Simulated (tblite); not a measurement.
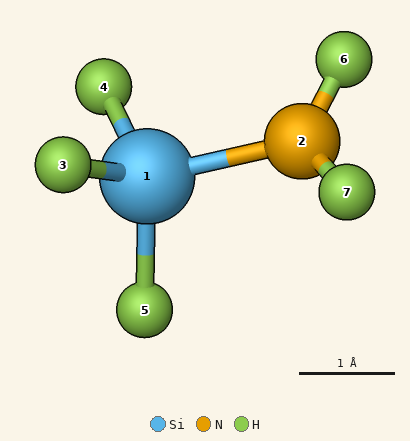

The structure as given in the input (ball-and-stick view, seen at a tilt; atoms are numbered from 1 in the order of the input).

**Geometry relaxation of SiNH₅**

The run: geometry relaxation of SiNH₅. Method and program: GFN2-xTB geometry optimisation, gas phase (tblite 0.8.0).

### Input
```
{"job": {"kind": "relax", "xc": "GFN2-xTB", "basis": "xTB"}, "charge": 0, "multiplicity": 1}
Si    -0.673738    -0.037120     0.011616
N      1.056603     0.048788    -0.029648
H     -1.119259    -0.620835     1.276200
H     -1.239322     1.310445    -0.092937
H     -1.122988    -0.886614    -1.140718
H      1.508277     0.988997    -0.017923
H      1.611713    -0.778795     0.044807
```

The first line tells a small driver script what to run in tblite; the rest is the geometry in Å.

Run on 1 CPU thread, shared host.

Run as:
```bash
OMP_NUM_THREADS=1 python <driver script> task.json out
```

### Output
```
step      E/eV     max force
  0    -196.10572    1.737
  1    -196.15925    1.013
  2    -196.18193    0.550
  3    -196.19617    0.347
  4    -196.19947    0.208
  5    -196.20235    0.146
  6    -196.20358    0.136
  7    -196.20599    0.169
  8    -196.20751    0.133
  9    -196.20938    0.143
 10    -196.21159    0.211
 11    -196.21444    0.235
 12    -196.21684    0.177
 13    -196.21843    0.117
 14    -196.21959    0.120
 15    -196.22134    0.178
 16    -196.22384    0.227
 17    -196.22583    0.158
 18    -196.22649    0.134
 19    -196.22703    0.058
 20    -196.22722    0.055
 21    -196.22833    0.067
 22    -196.22930    0.091
 23    -196.23027    0.090
 24    -196.23082    0.073
 25    -196.23143    0.079
 26    -196.23236    0.082
 27    -196.23382    0.109
 28    -196.23538    0.120
 29    -196.23651    0.077
 30    -196.23711    0.076
 31    -196.23758    0.106
 32    -196.23839    0.084
 33    -196.23975    0.090
 34    -196.24173    0.064
 35    -196.24195    0.175
 36    -196.24243    0.132
 37    -196.24285    0.046
 38    -196.24332    0.070
 39    -196.24376    0.089
 40    -196.24390    0.063
 41    -196.24402    0.030
 42    -196.24413    0.025
 43    -196.24421    0.023
 44    -196.24424    0.014
 45    -196.24425    0.009
 46    -196.24425    0.004
```

### Trajectory as extended XYZ (Å, eV, eV/Å), 14 of the 47 frames kept, from step=0 to step=46
```
7
Properties=species:S:1:pos:R:3:forces:R:3 step=0 energy=-196.10572
Si   -0.6737   -0.0371    0.0116    0.2990  -0.2910  -0.4260
N     1.0566    0.0488   -0.0296   -0.6910   1.5900  -0.1110
H    -1.1193   -0.6208    1.2762   -0.0660  -0.1110   0.0640
H    -1.2393    1.3104   -0.0929    0.1710  -0.0320  -0.0510
H    -1.1230   -0.8866   -1.1407    0.1210   0.2810   0.4370
H     1.5083    0.9890   -0.0179   -0.2250  -1.7210   0.0480
H     1.6117   -0.7788    0.0448    0.3910   0.2840   0.0390
7
Properties=species:S:1:pos:R:3:forces:R:3 step=4 energy=-196.19947
Si   -0.6803   -0.0468    0.0014   -0.1470   0.0260   0.1450
N     1.0235    0.0675   -0.0389   -0.0210   0.0930  -0.1210
H    -1.1221   -0.6285    1.2739   -0.0520  -0.0830   0.0070
H    -1.2235    1.3050   -0.0982    0.0830   0.0480  -0.0520
H    -1.1175   -0.8749   -1.1190   -0.0590  -0.0850  -0.0490
H     1.5216    0.9342   -0.0129    0.0900   0.0510   0.0440
H     1.6196   -0.7316    0.0450    0.1060  -0.0490   0.0250
7
Properties=species:S:1:pos:R:3:forces:R:3 step=7 energy=-196.20599
Si   -0.6923   -0.0474    0.0124    0.1490  -0.0210  -0.0770
N     1.0193    0.0737   -0.0589    0.0450  -0.0310  -0.0860
H    -1.1325   -0.6440    1.2782   -0.0420  -0.0350   0.0120
H    -1.2090    1.3134   -0.1067    0.0420   0.0120  -0.0080
H    -1.1248   -0.8830   -1.1173   -0.0150   0.0170   0.0960
H     1.5339    0.9331   -0.0043   -0.0840   0.0240   0.0540
H     1.6267   -0.7209    0.0481   -0.0940   0.0330   0.0100
7
Properties=species:S:1:pos:R:3:forces:R:3 step=11 energy=-196.21444
Si   -0.6790   -0.0506    0.0165   -0.1390   0.0330   0.0800
N     1.0273    0.0817   -0.1169   -0.0120   0.0240  -0.0820
H    -1.1542   -0.6690    1.2778    0.1100   0.1440  -0.1490
H    -1.1745    1.3230   -0.1191    0.0330  -0.1030   0.0490
H    -1.1400   -0.8927   -1.0903    0.0170  -0.0190   0.0060
H     1.5241    0.9435    0.0265   -0.0690  -0.0350   0.0800
H     1.6176   -0.7110    0.0569    0.0600  -0.0450   0.0170
7
Properties=species:S:1:pos:R:3:forces:R:3 step=14 energy=-196.21959
Si   -0.6775   -0.0498    0.0174    0.0080  -0.0160  -0.0830
N     1.0287    0.0810   -0.1444    0.0100  -0.0320  -0.0400
H    -1.1491   -0.6601    1.2645    0.0350   0.0390   0.1080
H    -1.1620    1.3162   -0.1162   -0.0490   0.0880   0.0250
H    -1.1421   -0.8961   -1.0778   -0.0070  -0.0630  -0.0790
H     1.5083    0.9438    0.0471   -0.0210  -0.0440   0.0770
H     1.6151   -0.7102    0.0610    0.0240   0.0280  -0.0080
7
Properties=species:S:1:pos:R:3:forces:R:3 step=18 energy=-196.22649
Si   -0.6796   -0.0510   -0.0032    0.0310  -0.0150  -0.0240
N     1.0309    0.0719   -0.1851    0.0800   0.0830   0.0680
H    -1.1239   -0.6263    1.2730    0.0050  -0.0020   0.0470
H    -1.1646    1.3245   -0.1024   -0.0110  -0.0300  -0.0450
H    -1.1434   -0.9169   -1.0882    0.0080   0.0260   0.0130
H     1.4806    0.9305    0.0953   -0.0260  -0.0820   0.0020
H     1.6213   -0.7079    0.0620   -0.0870   0.0210  -0.0610
7
Properties=species:S:1:pos:R:3:forces:R:3 step=21 energy=-196.22833
Si   -0.6756   -0.0525   -0.0012   -0.0450   0.0040   0.0370
N     1.0323    0.0786   -0.1822   -0.0480   0.0120  -0.0100
H    -1.1230   -0.6270    1.2785    0.0300   0.0210  -0.0090
H    -1.1656    1.3183   -0.1120   -0.0230   0.0090  -0.0270
H    -1.1423   -0.9132   -1.0863    0.0090  -0.0180  -0.0100
H     1.4850    0.9305    0.1015    0.0380   0.0180   0.0490
H     1.6105   -0.7098    0.0532    0.0390  -0.0460  -0.0290
7
Properties=species:S:1:pos:R:3:forces:R:3 step=25 energy=-196.23143
Si   -0.6801   -0.0543   -0.0035    0.0270   0.0500  -0.0100
N     1.0283    0.0896   -0.1889    0.0280  -0.0220   0.0270
H    -1.0944   -0.5991    1.2985   -0.0310  -0.0290  -0.0280
H    -1.1833    1.3086   -0.1340   -0.0320   0.0390  -0.0200
H    -1.1339   -0.9192   -1.0938    0.0180  -0.0180   0.0750
H     1.4898    0.9170    0.1546   -0.0300  -0.0280   0.0130
H     1.5949   -0.7176    0.0186    0.0200   0.0070  -0.0560
7
Properties=species:S:1:pos:R:3:forces:R:3 step=28 energy=-196.23538
Si   -0.6834   -0.0397   -0.0026    0.0730   0.0240  -0.0190
N     1.0267    0.0963   -0.1887    0.0790   0.0160   0.0430
H    -1.0772   -0.5838    1.3053   -0.0770   0.0070  -0.0040
H    -1.2107    1.3154   -0.1668    0.0370  -0.0500   0.0200
H    -1.1195   -0.9333   -1.0740   -0.0080  -0.0260   0.0340
H     1.4917    0.8957    0.2143   -0.0310  -0.0500  -0.0170
H     1.5937   -0.7258   -0.0361   -0.0720   0.0770  -0.0580
7
Properties=species:S:1:pos:R:3:forces:R:3 step=32 energy=-196.23839
Si   -0.6756   -0.0310    0.0027   -0.0530  -0.0660  -0.0010
N     1.0301    0.1160   -0.1928   -0.0510  -0.0050  -0.0100
H    -1.0830   -0.5751    1.3094   -0.0370   0.0610  -0.0130
H    -1.2152    1.3091   -0.1986    0.0130   0.0330   0.0480
H    -1.1119   -0.9489   -1.0453    0.0090  -0.0450  -0.0190
H     1.4984    0.8769    0.2693    0.0470   0.0520   0.0290
H     1.5784   -0.7222   -0.0933    0.0710  -0.0290  -0.0350
7
Properties=species:S:1:pos:R:3:forces:R:3 step=35 energy=-196.24195
Si   -0.6784   -0.0308   -0.0039    0.0200  -0.0240   0.0100
N     1.0291    0.1335   -0.1884   -0.1110  -0.1070  -0.0740
H    -1.0967   -0.5328    1.3132   -0.0380   0.0000   0.0310
H    -1.2222    1.3084   -0.2078    0.0090   0.0090  -0.0100
H    -1.0988   -0.9891   -1.0257    0.0370   0.0360   0.0070
H     1.5064    0.8429    0.3376    0.0390   0.1530   0.0760
H     1.5818   -0.7073   -0.1736    0.0430  -0.0670  -0.0400
7
Properties=species:S:1:pos:R:3:forces:R:3 step=39 energy=-196.24376
Si   -0.6783   -0.0341    0.0025   -0.0060   0.0190   0.0260
N     1.0275    0.1275   -0.1805    0.0230   0.0500   0.0180
H    -1.1194   -0.5330    1.3145   -0.0070   0.0040   0.0210
H    -1.2156    1.3092   -0.2054    0.0170  -0.0180  -0.0040
H    -1.0917   -0.9892   -1.0220    0.0170   0.0040  -0.0210
H     1.5081    0.8521    0.3319   -0.0520  -0.0620  -0.0370
H     1.5906   -0.7076   -0.1896    0.0100   0.0020  -0.0020
7
Properties=species:S:1:pos:R:3:forces:R:3 step=42 energy=-196.24413
Si   -0.6789   -0.0360    0.0057    0.0020  -0.0190   0.0050
N     1.0263    0.1271   -0.1805   -0.0090  -0.0190  -0.0140
H    -1.1257   -0.5300    1.3185    0.0050  -0.0010   0.0020
H    -1.2110    1.3070   -0.2040   -0.0040   0.0170  -0.0090
H    -1.0877   -0.9887   -1.0246    0.0140   0.0130   0.0080
H     1.5051    0.8511    0.3303   -0.0060   0.0040   0.0090
H     1.5931   -0.7057   -0.1940   -0.0030   0.0050  -0.0010
7
Properties=species:S:1:pos:R:3:forces:R:3 step=46 energy=-196.24425
Si   -0.6793   -0.0353    0.0067   -0.0010   0.0030   0.0000
N     1.0255    0.1285   -0.1821    0.0020   0.0000   0.0030
H    -1.1234   -0.5252    1.3218    0.0000   0.0000   0.0010
H    -1.2134    1.3070   -0.2098    0.0020  -0.0010   0.0000
H    -1.0830   -0.9903   -1.0219    0.0010  -0.0020  -0.0010
H     1.5030    0.8445    0.3416   -0.0010  -0.0020  -0.0020
H     1.5920   -0.7043   -0.2050   -0.0030   0.0030   0.0000
```

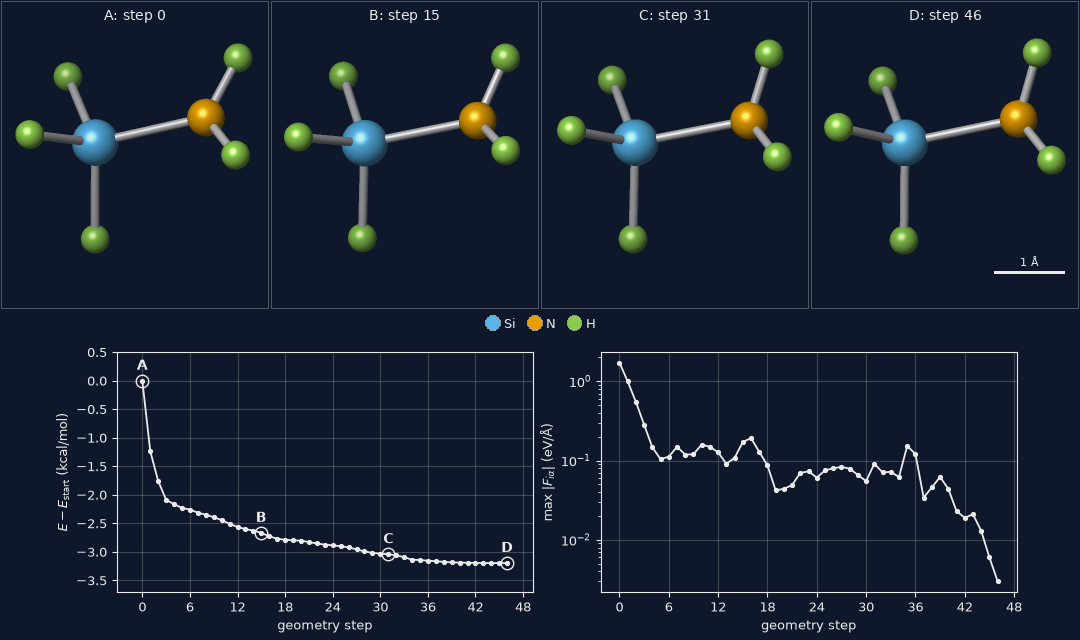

Frames of the relaxation (ball-and-stick view, seen at a tilt) above the curves, on which the letters mark them (steps are counted from 0).

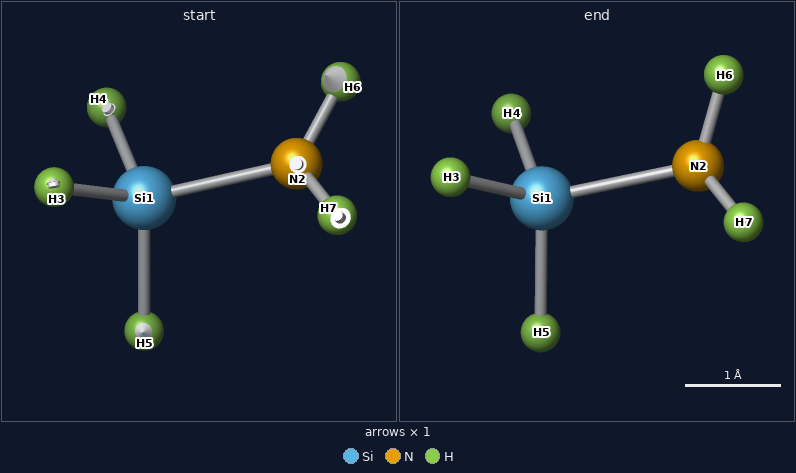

Before (left) and after (right) the relaxation, at one scale (ball-and-stick view, seen at a tilt). The white arrows give the displacements, at true length. H6 moves most after the best rigid fit: 0.39 Å. Largest moves by element: H 0.39 Å, N 0.17 Å, Si 0.01 Å. Among the contacts that change: Si1–H5 1.500 → 1.460 Å, N2–H6 1.043 → 1.007 Å, Si1–N2 1.733 → 1.723 Å, Si1–H3 1.462 → 1.472 Å. Among the angles that change: H6–N2–H7 120.3° → 109.4°, N2–Si1–H3 110.2° → 115.3°, N2–Si1–H4 109.8° → 105.0°. Over 46 geometry steps the energy falls by 3.19 kcal/mol. The largest force component goes from 1.7 to 0.003 eV/Å. (Atoms are counted from 1 in the order of the input.)

### Key numbers

| quantity | value |
| --- | --- |
| outcome | converged |
| total energy | −196.2442 eV |
| peak memory | 0.18 GiB |

Timing: the GFN2-xTB geometry optimisation behind this (7 atoms in its input) took 0.23 s of wall time on one thread of Intel Xeon 6975P-C. The machine was shared with other jobs, which can slow a run.
